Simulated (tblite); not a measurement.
## Molecular dynamics, with input and output: C₅H₁₀O

C₅H₁₀O, computed with GFN2-xTB Langevin dynamics, gas phase (tblite 0.8.0).

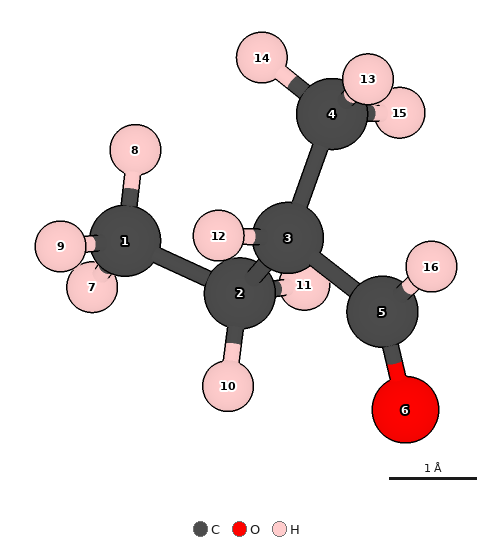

The starting structure (ball-and-stick view, seen at a tilt; atoms are numbered from 1 in the order of the input).

### Key numbers

```csv
quantity,value
outcome,finished
mean temperature over the second half,323 K
trajectory,"25 frames kept, 8100 fs"
hardware,"1 CPU thread, shared host"
wall time,27 s
peak memory,0.4 GiB
```

### The input
```
{"job": {"dt": 1.5, "steps": 5000, "equilibration": 400, "friction": 0.005, "h_mass": 4.0, "temperature": 300, "xc": "GFN2-xTB", "basis": "xTB", "kind": "md"}, "charge": 0, "multiplicity": 1}
C      1.937014    -0.231724    -0.372176
C      0.654464     0.570346    -0.548988
C     -0.444083     0.176711     0.442204
C     -1.044556    -1.201450     0.163286
C     -1.537240     1.214377     0.477759
O     -1.485089     2.311510    -0.000593
H      2.702580     0.134031    -1.052077
H      1.775014    -1.285857    -0.583705
H      2.311571    -0.137628     0.645180
H      0.868989     1.631898    -0.411087
H      0.276523     0.442721    -1.565279
H     -0.021265     0.169791     1.456942
H     -1.842199    -1.422990     0.869326
H     -0.285624    -1.973060     0.255309
H     -1.453699    -1.237374    -0.843962
H     -2.442793     0.874475     1.022217
```

The first line tells a small driver script what to run in tblite; the rest is the geometry in Å.

Launched with:
```bash
OMP_NUM_THREADS=1 python <driver script> task.json out
```

### The program's output
```
t/fs     T/K   E - E0/eV
     0.0    383.0    -0.0000
   337.5    246.3     0.6708
   675.0    248.1     0.6435
  1012.5    278.1     0.5913
  1350.0    266.5     0.4939
  1687.5    263.8     0.5475
  2025.0    230.8     0.3938
  2362.5    322.3     0.4661
  2700.0    197.7     0.4077
  3037.5    295.8     0.6821
  3375.0    363.3     0.5948
  3712.5    413.4     0.5542
  4050.0    393.9     0.9175
  4387.5    346.0     0.6134
  4725.0    297.4     0.7854
  5062.5    274.2     0.4842
  5400.0    308.2     0.5762
  5737.5    185.9     0.5354
  6075.0    425.6     0.3367
  6412.5    401.9     0.3811
  6750.0    191.1     0.5954
  7087.5    341.7     0.5401
  7425.0    289.6     0.5141
  7762.5    277.3     0.4098
  8100.0    466.0     0.5785
```

### Trajectory as extended XYZ (Å, eV, eV/Å), 7 of the 25 frames kept, from step=0 to step=5400
```
16
Properties=species:S:1:pos:R:3:forces:R:3 step=0 time_fs=0.0 energy=-540.14988 temperature=383.0
C     1.9370   -0.2317   -0.3722    0.0010  -0.0010   0.0020
C     0.6545    0.5703   -0.5490    0.0000   0.0000   0.0000
C    -0.4441    0.1767    0.4422    0.0000   0.0000   0.0010
C    -1.0446   -1.2014    0.1633    0.0010   0.0030  -0.0010
C    -1.5372    1.2144    0.4778    0.0000   0.0000   0.0000
O    -1.4851    2.3115   -0.0006   -0.0010  -0.0030  -0.0020
H     2.7026    0.1340   -1.0521   -0.0020   0.0000   0.0000
H     1.7750   -1.2859   -0.5837   -0.0010   0.0010   0.0020
H     2.3116   -0.1376    0.6452    0.0010   0.0020   0.0000
H     0.8690    1.6319   -0.4111    0.0020   0.0020  -0.0010
H     0.2765    0.4427   -1.5653    0.0000  -0.0010  -0.0020
H    -0.0213    0.1698    1.4569   -0.0020  -0.0030   0.0020
H    -1.8422   -1.4230    0.8693   -0.0010   0.0000  -0.0010
H    -0.2856   -1.9731    0.2553    0.0000   0.0000  -0.0010
H    -1.4537   -1.2374   -0.8440   -0.0020  -0.0010  -0.0010
H    -2.4428    0.8745    1.0222    0.0020   0.0010   0.0030
16
Properties=species:S:1:pos:R:3:forces:R:3 step=900 time_fs=1350.0 energy=-539.65601 temperature=266.5
C     1.4502    0.6927   -2.2158   -1.2850  -0.1050  -0.0810
C     1.6903    1.1970   -0.8063   -0.1240   1.4910   0.3210
C     2.7294    0.3630   -0.0317   -0.2950  -0.1380  -0.2880
C     2.3420   -1.1040    0.2812   -1.5270   1.7030   0.5900
C     2.9304    1.0496    1.2924   -0.1650  -0.5370   0.1790
O     3.7056    0.7154    2.1423    0.1900   0.1850  -0.0080
H     2.2937    0.8889   -2.8210    1.1070  -0.2050  -0.4880
H     0.6048    1.1144   -2.8376    0.5340  -0.2350   1.3120
H     1.2771   -0.3694   -2.0604   -0.0430  -0.0710  -0.7060
H     2.1050    2.2425   -0.7957   -0.3430  -0.6550  -0.3440
H     0.7278    1.2922   -0.2402    0.6890  -0.4890  -0.3370
H     3.6888    0.2387   -0.5593   -0.2250   0.5950  -0.0790
H     3.1599   -1.4324    0.8713    0.2240  -0.8790   0.5720
H     2.1987   -1.6537   -0.6117    0.1490  -0.6140  -0.7000
H     1.3586   -1.0869    0.8191    0.9560  -0.2850  -0.1310
H     2.1641    1.8248    1.4706    0.1590   0.2400   0.1870
16
Properties=species:S:1:pos:R:3:forces:R:3 step=1800 time_fs=2700.0 energy=-539.74218 temperature=197.7
C     3.8341    0.6142   -0.7265    1.1640   0.3370   1.1790
C     3.5399    1.3349    0.5952   -1.1040   0.2960  -0.0360
C     3.4787    0.3595    1.7932    1.8780   1.0010   0.1810
C     2.1479   -0.2545    2.1222   -1.4070   1.3000  -0.5420
C     4.1242    1.0758    3.0119   -1.6790  -1.0450   1.5170
O     3.6788    0.9647    4.1453    0.5790   0.2000  -1.4850
H     4.8701    0.2752   -0.6361    0.0100   0.0490  -0.3970
H     3.7171    1.2119   -1.6073   -0.0370   0.4500  -0.2030
H     3.2408   -0.2540   -0.8119   -0.8150  -0.8390  -0.1180
H     4.2065    2.1995    0.7562    0.1490  -0.6430  -0.0200
H     2.5452    1.7859    0.5820   -0.1840   0.0860  -0.3610
H     4.1560   -0.4624    1.5978    0.5550  -0.3080  -0.1600
H     2.2907   -0.9689    2.9118   -0.3310   0.1040   0.4990
H     1.6322   -0.7590    1.2952    0.6450  -0.0230  -0.0800
H     1.4510    0.5997    2.3421    0.4790  -0.9520   0.5470
H     5.0260    1.6795    2.8718    0.0970  -0.0150  -0.5210
16
Properties=species:S:1:pos:R:3:forces:R:3 step=2700 time_fs=4050.0 energy=-539.23235 temperature=393.9
C     2.1278   -0.1435    1.0359   -1.9690  -1.7940   1.2410
C     1.4906   -0.5012    2.4342   -1.0370   1.9620  -1.9870
C     2.3665   -1.0889    3.4559    2.6920   0.3230   0.6130
C     1.7661   -0.8144    4.8089    0.5850  -0.0320   1.6110
C     3.7323   -0.2976    3.5480   -0.6280   0.0080   0.2830
O     4.3860   -0.1768    4.5607   -0.5050  -0.2910  -1.4860
H     2.6949    0.7158    1.0416    0.8550   2.0010   0.1070
H     1.2240   -0.0075    0.4209    0.9270  -0.2630  -0.3780
H     2.8083   -0.9422    0.7821   -0.3330  -0.3860  -0.6330
H     0.9819    0.4392    2.7974    0.5020  -0.8270  -0.2020
H     0.7072   -1.2171    2.2165   -0.3540  -0.0940   0.0050
H     2.4820   -2.1814    3.1700    0.3330   1.0750   0.8780
H     2.4113   -1.0615    5.6638    0.3500  -0.2060  -0.4440
H     0.9577   -1.4779    4.9059   -1.6130  -0.2910   0.3170
H     1.5346    0.2505    5.0186   -0.2290  -0.6990  -0.7090
H     3.8982    0.3234    2.6181    0.4220  -0.4850   0.7850
16
Properties=species:S:1:pos:R:3:forces:R:3 step=3600 time_fs=5400.0 energy=-539.57372 temperature=308.2
C     3.7556    0.3258    1.8182   -0.4480   0.0190  -0.3480
C     3.7735   -1.1683    2.3138   -0.2990   1.7800   0.1290
C     4.8968   -1.4080    3.2893   -0.3440  -1.4020   1.7710
C     4.8723   -2.9468    3.7328   -0.5430   2.2740   0.4590
C     4.6887   -0.5321    4.5284   -1.5980  -1.0080   1.1270
O     4.9123    0.6132    4.7921    0.6450  -0.1280  -0.8870
H     3.7243    1.1013    2.5935    0.2230  -0.7000   0.3500
H     2.7783    0.4326    1.3415    0.2530   0.1130  -0.4740
H     4.5652    0.6874    1.1318   -0.6630  -1.0120   0.4720
H     2.8519   -1.3426    2.8799   -0.1680   0.0520  -0.3730
H     3.8245   -1.8672    1.4808    0.0540   0.1650  -0.0280
H     5.7951   -1.1562    2.8164    1.5930   0.2860  -0.5860
H     5.6392   -3.1488    4.4562    0.1290   0.1620   0.6400
H     5.1008   -3.5915    2.9336   -0.1710  -0.5400  -1.1830
H     3.8645   -3.1255    4.1477    0.6560  -0.2080  -0.2030
H     4.0552   -1.0963    5.3336    0.6820   0.1470  -0.8660
16
Properties=species:S:1:pos:R:3:forces:R:3 step=4500 time_fs=6750.0 energy=-539.55449 temperature=191.1
C     4.1390    0.3630    0.7964   -1.2940   2.1610   0.9500
C     4.3892   -0.9242    1.5091   -0.4400  -1.0710  -0.0540
C     5.2341   -0.8180    2.7530    0.4230   0.3700  -0.0550
C     5.8176   -2.1456    3.2006   -0.4120  -0.8460  -0.7860
C     4.4347   -0.2287    3.9246    0.6760  -1.1780  -0.5870
O     3.2453   -0.3156    3.9945   -0.0860   0.4510   0.2200
H     4.3391    1.2659    1.4200   -0.5830  -0.6070   0.0490
H     3.1376    0.4601    0.3565    0.0800  -0.1480   0.4960
H     4.7807    0.5267   -0.0060    1.3580  -0.1630  -1.4700
H     3.4901   -1.4387    1.8760   -0.1430   0.2100  -0.6470
H     4.8825   -1.5004    0.7310    0.0720  -0.8510   0.3840
H     6.1273   -0.2894    2.4855    0.4210   1.1970   0.2310
H     6.2450   -2.0534    4.1415    0.8580   0.3830   1.9060
H     6.6266   -2.5022    2.5586   -0.3780   0.0960  -0.2830
H     5.0685   -2.9136    3.3106   -0.3550  -0.2880  -0.2990
H     5.0831    0.0591    4.7775   -0.1990   0.2840  -0.0560
16
Properties=species:S:1:pos:R:3:forces:R:3 step=5400 time_fs=8100.0 energy=-539.57139 temperature=466.0
C     4.5012   -1.3586    0.5135    0.6110   0.8470  -0.9770
C     5.2254   -1.9991    1.6442    0.0880   0.6340   0.7590
C     6.0914   -0.9600    2.3208    1.5160  -0.5560   0.2170
C     7.3113   -1.5868    3.0746    0.9410   1.1960  -1.6620
C     5.3980   -0.0402    3.2361   -0.4680   0.1870   1.3590
O     4.3660   -0.2548    3.8003   -1.1080  -0.4670   0.0760
H     3.8361   -0.6828    1.0071   -1.0480   0.2930  -0.5200
H     4.0939   -2.1392   -0.1031   -0.7860   0.1530  -0.1920
H     5.1617   -0.7356   -0.1355   -0.2570  -0.5120   0.3630
H     4.4816   -2.2387    2.3820   -0.2670  -0.9520   0.2980
H     5.7860   -2.8192    1.2656    0.5570  -0.7980   0.2240
H     6.4886   -0.3232    1.5531    0.6500   0.4170  -0.5430
H     7.7489   -0.8370    3.7294    0.1150   0.0710  -0.0290
H     8.0611   -1.8290    2.2744   -0.4850   0.1270   0.8100
H     7.1735   -2.4601    3.6504   -0.8000  -0.7940   0.3900
H     5.8951    0.8867    3.5626    0.7420   0.1540  -0.5720
```

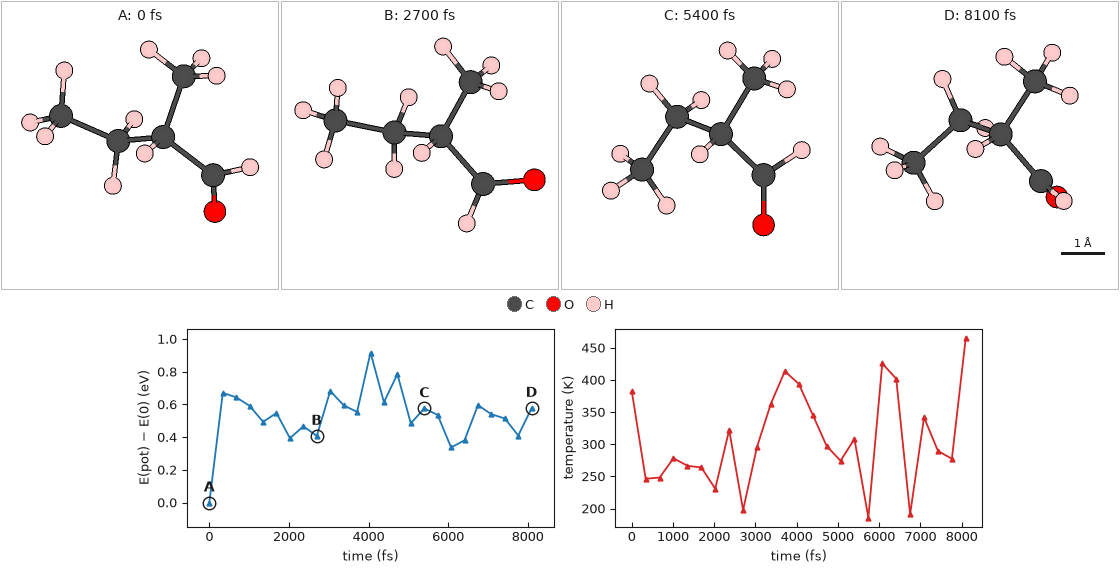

Frames of the molecular dynamics (ball-and-stick, seen at a tilt) above the curves, on which the letters mark them. The trajectory kept here has 25 frames over 8100 fs. The temperature starts at 383 K, ranges from 186 to 466 K and averages 323 K over the second half. The potential energy ends 0.578 eV above its first value. After an unweighted best fit of the last frame on the first, the root-mean-square displacement is 1.03 Å, and H7 has moved furthest (1.93 Å).

Hardware: one thread of Intel Xeon at 2.8 GHz. The machine was shared with other jobs.
